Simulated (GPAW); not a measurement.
# Deformation density of KNiF₃

KNiF₃, cubic, space group Pm3̄m (No. 221); a = 4.077 Å. The map shows the electron density less that of free, spherical, neutral atoms set at the same places, in a plane through a Ni atom and its nearest F neighbour. It comes from a density by PBE in GPAW (a 550 eV cutoff and 5 × 5 × 5 k-points). The cell and the atoms were relaxed with PBE first. The run is spin-polarised and started ferromagnetic. Red marks more electrons than in the free atoms, blue fewer; grey discs hide the 0.65 Å about each nucleus in or near the plane. Values under −0.4 e/Å³, found near nuclei, share the last colour.

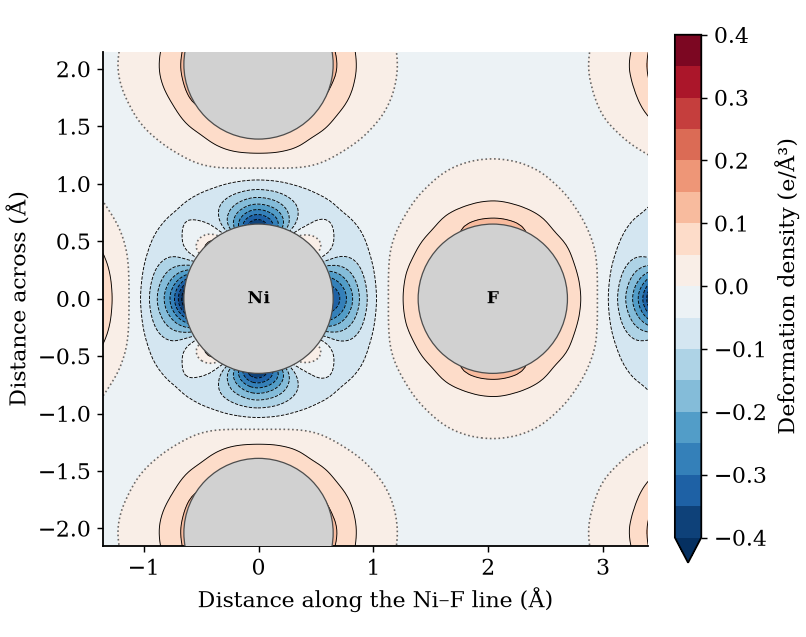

Ni and F are 2.04 Å apart. Halfway between them the deformation density is −0.050 e/Å³. A shell of extra density surrounds F, while Ni is ringed by a deficit. Summed over the region nearest to each atom, the charges are F −0.15 e, K +0.20 e and Ni +0.26 e (positive: electrons lost). In the whole cell, more than half an ångström from the nuclei, the deformation density runs from −0.968 to 0.586 e/Å³.

Unless a measurement is named, the values are calculated.

Measured cost: 11 s on 4 MPI ranks of Arm Neoverse V2, shared host (GPAW, SCF and density, PBE, spin-polarised, KNiF3, 5 atoms, k-mesh 5×5×5, cutoff 550 eV).
